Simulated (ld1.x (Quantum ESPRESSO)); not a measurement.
## Pseudopotential generation, with input and output: O

- system: oxygen (O, Z = 8), core [He], reference valence 2s2 2p3 (an ion of charge +1), valence charge 6.
- method: TM semilocal potential, revPBE, scalar-relativistic, made with ld1.x (Quantum ESPRESSO) 7.5

### Input
```
 &input
   title='O', zed=8., rel=1, dft='REVPBE', iswitch=3,
   config='[He] 2s2 2p3 3d-2',
   nld=3, rlderiv=2.00, eminld=-5.0, emaxld=5.0, deld=0.02
 /
 &inputp
   pseudotype=1, tm=.true., lloc=2,
   nlcc=.true., new_core_ps=.true., rcore=0.70,
   file_pseudopw='O.pp', file_wfcaegen='ae.wfc', file_wfcncgen='nc.wfc'
 /
3
2S  1  0   2.00   0.00  0.75  0.75  0.0
2P  2  1   3.00   0.00  1.85  1.85  0.0
3D  3  2  -2.00  -0.16  1.75  1.75  0.0
 &test
   configts(1)='2s2 2p3'
 /
```

### Input of the test run
```
 &input
   title='O', zed=8., rel=1, dft='REVPBE', iswitch=2,
   config='[He] 2s2 2p3 3d-2'
 /
 &test
   file_pseudo='O.pp', nconf=8,
   configts(1)='2s2 2p3',
   configts(2)='2s2 2p4',
   configts(3)='2s2 2p2',
   configts(4)='2s2 2p1',
   configts(5)='2s0 2p6',
   configts(6)='2s1 2p5',
   configts(7)='2s2 2p4.3',
   configts(8)='2s1 2p4'
 /
```

Hardware: 1 CPU thread, shared host.

Command:
```bash
ld1.x < O.in > O.out
```

### Log
```
     Program LD1 v.7.5
     --------------------------- All-electron run ----------------------------

     O
     scalar relativistic calculation

     atomic number is  8.00
     dft =REVPBE   lsd =0 sic =0 latt =0  beta=0.20 tr2=1.0E-14
     Exchange-correlation= REVPBE
                           (   1   4   4   4   0   0   0)
     mesh =1095 r(mesh) =  99.04343 a.u. xmin = -7.00 dx = 0.01250
     1 Ry =  13.60569312 eV, c = 137.03599908

     n l     nl                  e(Ry)          e(Ha)          e(eV)
     1 0     1S 1( 2.00)       -39.2379       -19.6189      -533.8586
     2 0     2S 1( 2.00)        -2.9190        -1.4595       -39.7151
     2 1     2P 1( 3.00)        -1.7927        -0.8963       -24.3904

     final scf error:  6.1E-15 reached in  24 iterations

     Etot =    -148.918842 Ry,     -74.459421 Ha,   -2026.144060 eV

     Ekin =     148.762000 Ry,      74.381000 Ha,    2024.010118 eV
     Encl =    -345.464475 Ry,    -172.732238 Ha,   -4700.283638 eV
     Eh   =      63.577441 Ry,      31.788720 Ha,     865.015145 eV
     Exc  =     -15.793807 Ry,      -7.896903 Ha,    -214.885685 eV

     normalization and overlap integrals

     s(1S/1S) =  1.000000  <r> =   0.1993  <r2> =    0.0537  r(max) =   0.1298
     s(2S/2S) =  1.000000  <r> =   1.0831  <r2> =    1.4085  r(max) =   0.8569
     s(2P/2P) =  1.000000  <r> =   1.1105  <r2> =    1.5754  r(max) =   0.7851

     ------------------------ End of All-electron run ------------------------

     --------------------- Generating NC pseudopotential ---------------------

      Generating local pot.: lloc=2, matching radius rcloc =   1.7500

      Computing core charge for nlcc:

       r > 0.70 : true rho core
      Core charge pseudized with two Bessel functions
      Integrated core pseudo-charge :   0.19

      Wfc   2S  rcut= 0.756  Using Troullier-Martins method

      Wfc   2P  rcut= 1.860  Using Troullier-Martins method

     ------------------- End of pseudopotential generation -------------------

     --------------------------- All-electron run ----------------------------

     O
     scalar relativistic calculation

     atomic number is  8.00
     dft =REVPBE   lsd =0 sic =0 latt =0  beta=0.20 tr2=1.0E-14
     Exchange-correlation= REVPBE
                           (   1   4   4   4   0   0   0)
     mesh =1095 r(mesh) =  99.04343 a.u. xmin = -7.00 dx = 0.01250
     1 Ry =  13.60569312 eV, c = 137.03599908

     n l     nl                  e(Ry)          e(Ha)          e(eV)
     1 0     1S 1( 2.00)       -39.2379       -19.6189      -533.8586
     2 0     2S 1( 2.00)        -2.9190        -1.4595       -39.7151
     2 1     2P 1( 3.00)        -1.7927        -0.8963       -24.3904

     final scf error:  6.1E-15 reached in  24 iterations

     Etot =    -148.918842 Ry,     -74.459421 Ha,   -2026.144060 eV

     Ekin =     148.762000 Ry,      74.381000 Ha,    2024.010118 eV
     Encl =    -345.464475 Ry,    -172.732238 Ha,   -4700.283638 eV
     Eh   =      63.577441 Ry,      31.788720 Ha,     865.015145 eV
     Exc  =     -15.793807 Ry,      -7.896903 Ha,    -214.885685 eV

     normalization and overlap integrals

     s(1S/1S) =  1.000000  <r> =   0.1993  <r2> =    0.0537  r(max) =   0.1298
     s(2S/2S) =  1.000000  <r> =   1.0831  <r2> =    1.4085  r(max) =   0.8569
     s(2P/2P) =  1.000000  <r> =   1.1105  <r2> =    1.5754  r(max) =   0.7851

     ------------------------ End of All-electron run ------------------------

     Computing logarithmic derivative in   1.99238
     Computing logarithmic derivative in   1.99238
     Computing the partial wave expansion
     R is outside the sphere for l=    0 j= 0.00
     R is outside the sphere for l=    1 j= 0.00
       no projector for channel:   2

     ---------------------- Testing the pseudopotential ----------------------

     O
     scalar relativistic calculation

     atomic number is  8.00   valence charge is  6.00
     dft =REVPBE   lsd =0 sic =0 latt =0  beta=0.20 tr2=1.0E-14
     mesh =1095 r(mesh) =  99.04343 xmin = -7.00 dx = 0.01250

     n l     nl             e AE (Ry)        e PS (Ry)    De AE-PS (Ry)
     1 0     2S   1( 2.00)       -2.91901       -2.91905        0.00004
     2 1     2P   1( 3.00)       -1.79266       -1.79266        0.00000

     eps = 3.4E-15  iter =  4

     Etot =    -148.918842 Ry,     -74.459421 Ha,   -2026.144060 eV
     Etotps =   -30.195513 Ry,     -15.097756 Ha,    -410.830883 eV

     Ekin =      17.864659 Ry,       8.932330 Ha,     243.061074 eV
     Encl =     -59.579686 Ry,     -29.789843 Ha,    -810.622924 eV
     Ehrt =      20.292272 Ry,      10.146136 Ha,     276.090431 eV
     Ecxc =      -5.936474 Ry,      -2.968237 Ha,     -80.769846 eV
     (Ecc =      -0.252360 Ry,      -0.126180 Ha,      -3.433539 eV)
     Epseu=      -2.836285 Ry,      -1.418142 Ha,     -38.589617 eV

     ---------------------- End of pseudopotential test ----------------------
```

### Output of the test run (extracts)
```
     ---------------------- Testing the pseudopotential ----------------------

     O
     scalar relativistic calculation

     atomic number is  8.00   valence charge is  6.00
     dft =REVPBE   lsd =0 sic =0 latt =0  beta=0.20 tr2=1.0E-14
     mesh =1095 r(mesh) =  99.04343 xmin = -7.00 dx = 0.01250

     n l     nl             e AE (Ry)        e PS (Ry)    De AE-PS (Ry)
     1 0     2S   1( 2.00)       -2.91901       -2.91905        0.00004
     2 1     2P   1( 3.00)       -1.79266       -1.79266        0.00000

     eps = 7.4E-15  iter = 11

     Etot =    -148.918842 Ry,     -74.459421 Ha,   -2026.144060 eV
     Etotps =   -30.195512 Ry,     -15.097756 Ha,    -410.830875 eV

     Ekin =      17.864660 Ry,       8.932330 Ha,     243.061077 eV
     Encl =     -59.579686 Ry,     -29.789843 Ha,    -810.622919 eV
     Ehrt =      20.292272 Ry,      10.146136 Ha,     276.090428 eV
     Ecxc =      -5.936474 Ry,      -2.968237 Ha,     -80.769845 eV
     (Ecc =      -0.252360 Ry,      -0.126180 Ha,      -3.433539 eV)
     Epseu=      -2.836284 Ry,      -1.418142 Ha,     -38.589616 eV

     ---------------------- End of pseudopotential test ----------------------

     ---------------------- Testing the pseudopotential ----------------------

     O
     scalar relativistic calculation

     atomic number is  8.00   valence charge is  6.00
     dft =REVPBE   lsd =0 sic =0 latt =0  beta=0.20 tr2=1.0E-14
     mesh =1095 r(mesh) =  99.04343 xmin = -7.00 dx = 0.01250

     n l     nl             e AE (Ry)        e PS (Ry)    De AE-PS (Ry)
     1 0     2S   1( 2.00)       -1.76382       -1.75220       -0.01162  !
     2 1     2P   1( 4.00)       -0.65927       -0.65651       -0.00276

     eps = 5.8E-15  iter = 15

     Etot =    -150.122099 Ry,     -75.061050 Ha,   -2042.515214 eV
     Etotps =   -31.398707 Ry,     -15.699354 Ha,    -427.201176 eV
     dEtot_ae =      -1.203258 Ry
     dEtot_ps =      -1.203195 Ry,   Delta E=      -0.000063 Ry

     Ekin =      19.807593 Ry,       9.903796 Ha,     269.496027 eV
     Encl =     -67.704172 Ry,     -33.852086 Ha,    -921.162188 eV
     Ehrt =      26.856459 Ry,      13.428230 Ha,     365.400741 eV
     Ecxc =      -6.859592 Ry,      -3.429796 Ha,     -93.329500 eV
     (Ecc =      -0.252360 Ry,      -0.126180 Ha,      -3.433539 eV)
     Epseu=      -3.498995 Ry,      -1.749498 Ha,     -47.606255 eV

     ---------------------- End of pseudopotential test ----------------------

     ---------------------- Testing the pseudopotential ----------------------

     O
     scalar relativistic calculation

     atomic number is  8.00   valence charge is  6.00
     dft =REVPBE   lsd =0 sic =0 latt =0  beta=0.20 tr2=1.0E-14
     mesh =1095 r(mesh) =  99.04343 xmin = -7.00 dx = 0.01250

     n l     nl             e AE (Ry)        e PS (Ry)    De AE-PS (Ry)
     1 0     2S   1( 2.00)       -4.29306       -4.29094       -0.00211
     2 1     2P   1( 2.00)       -3.17314       -3.14541       -0.02773  !

     eps = 2.6E-15  iter =  9

     Etot =    -146.454937 Ry,     -73.227468 Ha,   -1992.620923 eV
     Etotps =   -27.741592 Ry,     -13.870796 Ha,    -377.443590 eV
     dEtot_ae =       2.463905 Ry
     dEtot_ps =       2.453920 Ry,   Delta E=       0.009985 Ry

     Ekin =      14.667512 Ry,       7.333756 Ha,     199.561666 eV
     Encl =     -49.713655 Ry,     -24.856827 Ha,    -676.388731 eV
     Ehrt =      13.854541 Ry,       6.927271 Ha,     188.500635 eV
     Ecxc =      -4.816978 Ry,      -2.408489 Ha,     -65.538324 eV
     (Ecc =      -0.252360 Ry,      -0.126180 Ha,      -3.433539 eV)
     Epseu=      -1.733012 Ry,      -0.866506 Ha,     -23.578836 eV

     ---------------------- End of pseudopotential test ----------------------

     ---------------------- Testing the pseudopotential ----------------------

     O
     scalar relativistic calculation

     atomic number is  8.00   valence charge is  6.00
     dft =REVPBE   lsd =0 sic =0 latt =0  beta=0.20 tr2=1.0E-14
     mesh =1095 r(mesh) =  99.04343 xmin = -7.00 dx = 0.01250

     n l     nl             e AE (Ry)        e PS (Ry)    De AE-PS (Ry)
     1 0     2S   1( 2.00)       -5.84741       -5.81035       -0.03706  !
     2 1     2P   1( 1.00)       -4.76684       -4.65348       -0.11337  !

     eps = 2.5E-15  iter =  9

     Etot =    -142.501711 Ry,     -71.250855 Ha,   -1938.834543 eV
     Etotps =   -23.852979 Ry,     -11.926490 Ha,    -324.536312 eV
     dEtot_ae =       6.417131 Ry
     dEtot_ps =       6.342533 Ry,   Delta E=       0.074598 Ry

     Ekin =      10.312813 Ry,       5.156406 Ha,     140.312964 eV
     Encl =     -38.574950 Ry,     -19.287475 Ha,    -524.838932 eV
     Ehrt =       8.214468 Ry,       4.107234 Ha,     111.763537 eV
     Ecxc =      -3.594873 Ry,      -1.797437 Ha,     -48.910740 eV
     (Ecc =      -0.252360 Ry,      -0.126180 Ha,      -3.433539 eV)
     Epseu=      -0.210437 Ry,      -0.105218 Ha,      -2.863140 eV

     ---------------------- End of pseudopotential test ----------------------

     ---------------------- Testing the pseudopotential ----------------------

     O
     scalar relativistic calculation

     atomic number is  8.00   valence charge is  6.00
     dft =REVPBE   lsd =0 sic =0 latt =0  beta=0.20 tr2=1.0E-14
     mesh =1095 r(mesh) =  99.04343 xmin = -7.00 dx = 0.01250

     n l     nl             e AE (Ry)        e PS (Ry)    De AE-PS (Ry)
     1 0     2S   1( 0.00)       -1.82899       -1.82475       -0.00424
     2 1     2P   1( 6.00)       -0.72051       -0.72426        0.00375

     eps = 7.6E-15  iter = 12

     Etot =    -147.908912 Ry,     -73.954456 Ha,   -2012.403267 eV
     Etotps =   -29.202315 Ry,     -14.601157 Ha,    -397.317736 eV
     dEtot_ae =       1.009930 Ry
     dEtot_ps =       0.993197 Ry,   Delta E=       0.016732 Ry

     Ekin =      25.321815 Ry,      12.660908 Ha,     344.520851 eV
     Encl =     -67.036050 Ry,     -33.518025 Ha,    -912.071922 eV
     Ehrt =      26.418935 Ry,      13.209468 Ha,     359.447926 eV
     Ecxc =      -6.760710 Ry,      -3.380355 Ha,     -91.984147 eV
     (Ecc =      -0.252360 Ry,      -0.126180 Ha,      -3.433539 eV)
     Epseu=      -7.146306 Ry,      -3.573153 Ha,     -97.230443 eV

     ---------------------- End of pseudopotential test ----------------------

     ---------------------- Testing the pseudopotential ----------------------

     O
     scalar relativistic calculation

     atomic number is  8.00   valence charge is  6.00
     dft =REVPBE   lsd =0 sic =0 latt =0  beta=0.20 tr2=1.0E-14
     mesh =1095 r(mesh) =  99.04343 xmin = -7.00 dx = 0.01250

     n l     nl             e AE (Ry)        e PS (Ry)    De AE-PS (Ry)
     1 0     2S   1( 1.00)       -1.79754       -1.78987       -0.00767  !
     2 1     2P   1( 5.00)       -0.69093       -0.69162        0.00070

     eps = 1.7E-15  iter = 14

     Etot =    -149.016484 Ry,     -74.508242 Ha,   -2027.472549 eV
     Etotps =   -30.301710 Ry,     -15.150855 Ha,    -412.275761 eV
     dEtot_ae =      -0.097642 Ry
     dEtot_ps =      -0.106197 Ry,   Delta E=       0.008555 Ry

     Ekin =      22.540046 Ry,      11.270023 Ha,     306.672952 eV
     Encl =     -67.357853 Ry,     -33.678926 Ha,    -916.450271 eV
     Ehrt =      26.628139 Ry,      13.314069 Ha,     362.294286 eV
     Ecxc =      -6.807872 Ry,      -3.403936 Ha,     -92.625813 eV
     (Ecc =      -0.252360 Ry,      -0.126180 Ha,      -3.433539 eV)
     Epseu=      -5.304170 Ry,      -2.652085 Ha,     -72.166914 eV

     ---------------------- End of pseudopotential test ----------------------

     ---------------------- Testing the pseudopotential ----------------------

     O
     scalar relativistic calculation

     atomic number is  8.00   valence charge is  6.00
     dft =REVPBE   lsd =0 sic =0 latt =0  beta=0.20 tr2=1.0E-14
     mesh =1095 r(mesh) =  99.04343 xmin = -7.00 dx = 0.01250

     n l     nl             e AE (Ry)        e PS (Ry)    De AE-PS (Ry)
     1 0     2S   1( 2.00)       -1.47098       -1.45650       -0.01448  !
     2 1     2P   1( 4.30)       -0.37695       -0.37212       -0.00483

     eps = 4.9E-16  iter = 14

     Etot =    -150.276757 Ry,     -75.138378 Ha,   -2044.619433 eV
     Etotps =   -31.552227 Ry,     -15.776113 Ha,    -429.289914 eV
     dEtot_ae =      -1.357915 Ry
     dEtot_ps =      -1.356714 Ry,   Delta E=      -0.001201 Ry

     Ekin =      20.134441 Ry,      10.067220 Ha,     273.943020 eV
     Encl =     -69.690474 Ry,     -34.845237 Ha,    -948.187209 eV
     Ehrt =      28.693671 Ry,      14.346835 Ha,     390.397276 eV
     Ecxc =      -7.079317 Ry,      -3.539659 Ha,     -96.319021 eV
     (Ecc =      -0.252360 Ry,      -0.126180 Ha,      -3.433539 eV)
     Epseu=      -3.610546 Ry,      -1.805273 Ha,     -49.123981 eV

     ---------------------- End of pseudopotential test ----------------------

     ---------------------- Testing the pseudopotential ----------------------

     O
     scalar relativistic calculation

     atomic number is  8.00   valence charge is  6.00
     dft =REVPBE   lsd =0 sic =0 latt =0  beta=0.20 tr2=1.0E-14
     mesh =1095 r(mesh) =  99.04343 xmin = -7.00 dx = 0.01250

     n l     nl             e AE (Ry)        e PS (Ry)    De AE-PS (Ry)
     1 0     2S   1( 1.00)       -2.92935       -2.94385        0.01451  !
     2 1     2P   1( 4.00)       -1.80177       -1.81668        0.01491  !

     eps = 8.2E-15  iter = 10

     Etot =    -147.791853 Ry,     -73.895927 Ha,   -2010.810601 eV
     Etotps =   -29.068724 Ry,     -14.534362 Ha,    -395.500136 eV
     dEtot_ae =       1.126988 Ry
     dEtot_ps =       1.126789 Ry,   Delta E=       0.000200 Ry

     Ekin =      20.870724 Ry,      10.435362 Ha,     283.960661 eV
     Encl =     -59.355310 Ry,     -29.677655 Ha,    -807.570137 eV
     Ehrt =      20.162249 Ry,      10.081124 Ha,     274.321371 eV
     Ecxc =      -5.903401 Ry,      -2.951700 Ha,     -80.319856 eV
     (Ecc =      -0.252360 Ry,      -0.126180 Ha,      -3.433539 eV)
     Epseu=      -4.842986 Ry,      -2.421493 Ha,     -65.892176 eV

     ---------------------- End of pseudopotential test ----------------------
```

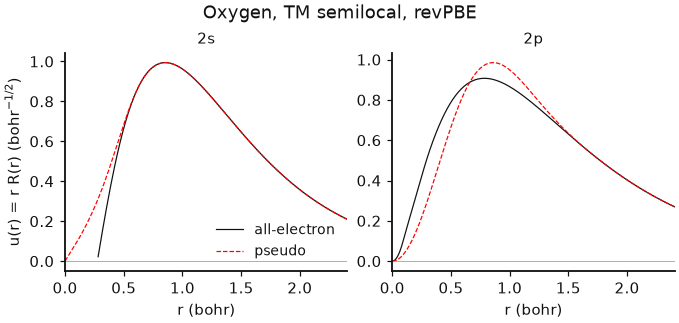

**Figure 1.** Pseudo-waves (dashed) against the all-electron radial functions (solid). The innermost oscillations of some all-electron curves aren't drawn. Reference configuration 2s2 2p3.

- Matching radii: 2s at 0.75 bohr; 2p at 1.85 bohr. The curves merge smoothly, so the plot gives these only roughly.
- Nodes of the pseudo-waves: 2s has no node; 2p has no node.

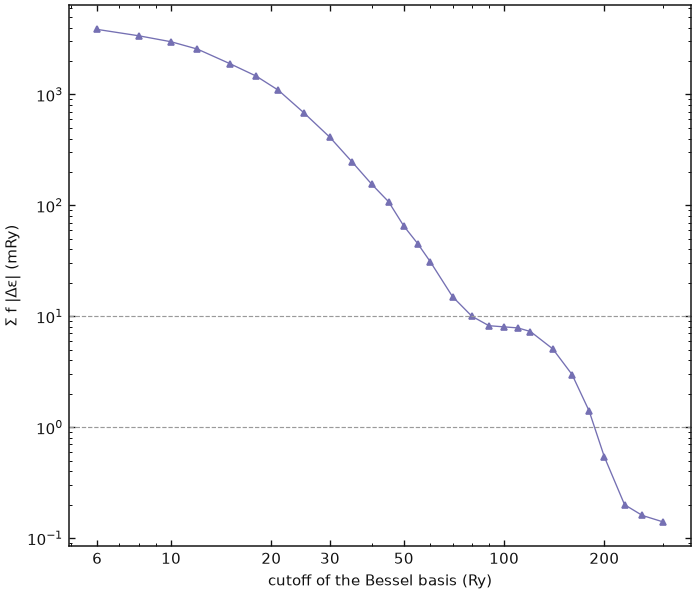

**Figure 2.** The pseudo-atom Hamiltonian at the reference potential is diagonalised in spherical Bessel functions (20 bohr box) up to the cutoff. Curve: occupation-weighted sum of the valence levels' distances from their values at 400 Ry.

- Cutoffs for 10 and 1 mRy in the occupation-weighted sum of levels: 90 Ry and 200 Ry, on the ladder of cutoffs that was run.
- Error at 70 Ry: about 15 mRy.

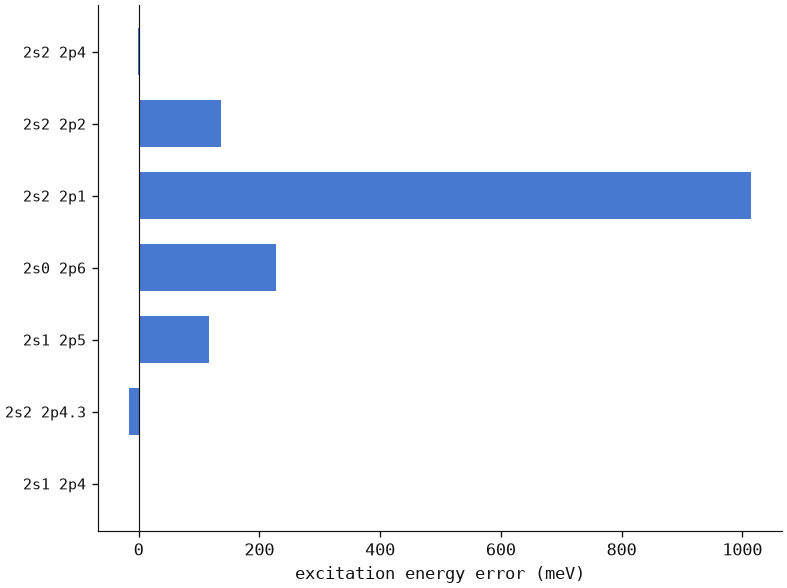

**Figure 3.** Errors, all-electron minus pseudo, of the energies of valence configurations relative to the unpolarised reference 2s2 2p3.

- Worst configuration: 2s2 2p1 (charge +3): the error is +1015 meV on an all-electron energy of +87.31 eV relative to the reference, or 1.2 %.
- Configurations within 10 meV and within 50 meV: 2 and 3 of 7.
- Errors in meV: 2s2 2p4: -0.9; 2s2 2p2: +136; 2s2 2p1: +1015; 2s0 2p6: +228; 2s1 2p5: +116; 2s2 2p4.3: -16; 2s1 2p4: +2.7.

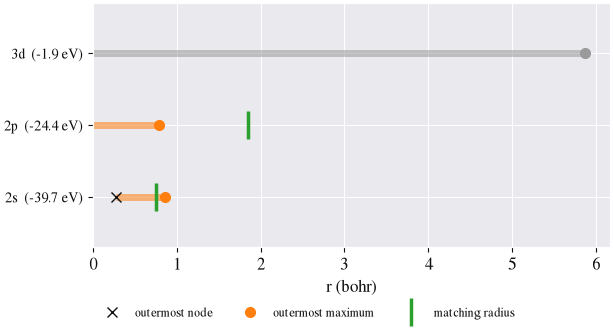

**Figure 4.** Outer shells of the all-electron reference atom: each bar runs from the outermost node (or the nucleus) to the outermost maximum of u(r); the tick is the radius chosen for the pseudo-wave. Shells without a tick have no pseudo-wave of their own. Levels, nodes and maxima are from ld1.x, scalar-relativistic.

- Radii against the shells: 2s: 0.75 bohr, between node and maximum; 2p: 1.85 bohr, outside the maximum.

### Summary

- outcome: generated
- cutoffs needed: 90 Ry and 200 Ry (the cutoffs, on a coarse ladder, from which the occupation-weighted sum of valence levels, in a spherical-Bessel basis at the reference potential, stays within 10 and 1 mRy of its value at 400 Ry); ghost states and empty shells don't enter this sum
- ghost test: no ghost state below the valence levels in the s, p, d channels (spherical-Bessel basis up to 400 Ry, 20 bohr box)
- largest excitation error: +1015 meV (all-electron minus pseudo) for 2s2 2p1, out of 7 test configurations
- range over which the phases arctan(r u′/u) at the test radius agree within 0.05 rad (a looser test near the poles than one of phase shifts): s: over the whole range computed; p: up to about 0.2 Ry; d: over the whole range computed
- wall time: 0.61 s

### Remarks

An excitation error of 1015 meV in its own tests makes this a poorly transferable potential.
